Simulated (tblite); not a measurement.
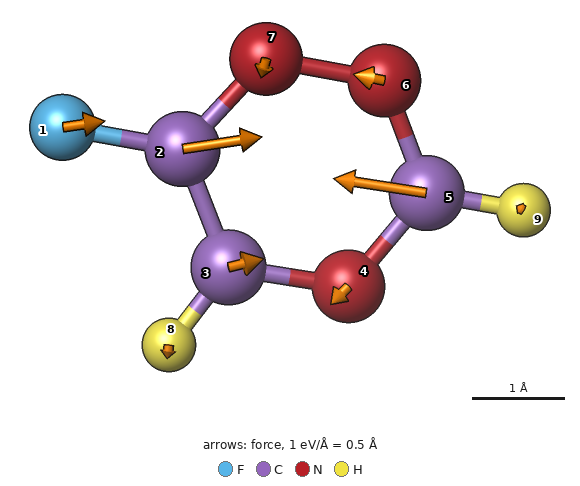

Starting geometry of C3H2FN3 with the computed forces as orange arrows. A ball-and-stick model, seen face on.

Level of theory: GFN2-xTB geometry optimisation, gas phase in tblite 0.8.0. 

> Is this structure relaxed? If not, where do the atoms go?

It isn't relaxed: the largest force vector, on C5, is 2.09 eV/Å. The final displacements follow the starting forces only in part (cosine between the two patterns 0.78). The largest move after the best rigid fit is that of F1, 0.098 Å. Largest moves by element: F 0.098 Å, H 0.082 Å, C 0.079 Å, N 0.041 Å. Among the contacts that change: C2–N7 1.348 → 1.314 Å, C3–N4 1.335 → 1.315 Å, N6–N7 1.320 → 1.302 Å, F1–C2 1.338 → 1.328 Å. Bond angles that change, for instance: N4–C5–N6 119.6° → 125.8°, C3–C2–N7 116.1° → 122.1°, F1–C2–N7 122.0° → 117.2°. Over 13 geometry steps the energy falls by 22.4 kJ/mol.

Run time: the GFN2-xTB geometry optimisation behind this (9 atoms in its input) took 0.04 s on one thread of Arm Neoverse V2, with a peak memory of 0.18 GiB. The host was shared with other jobs.
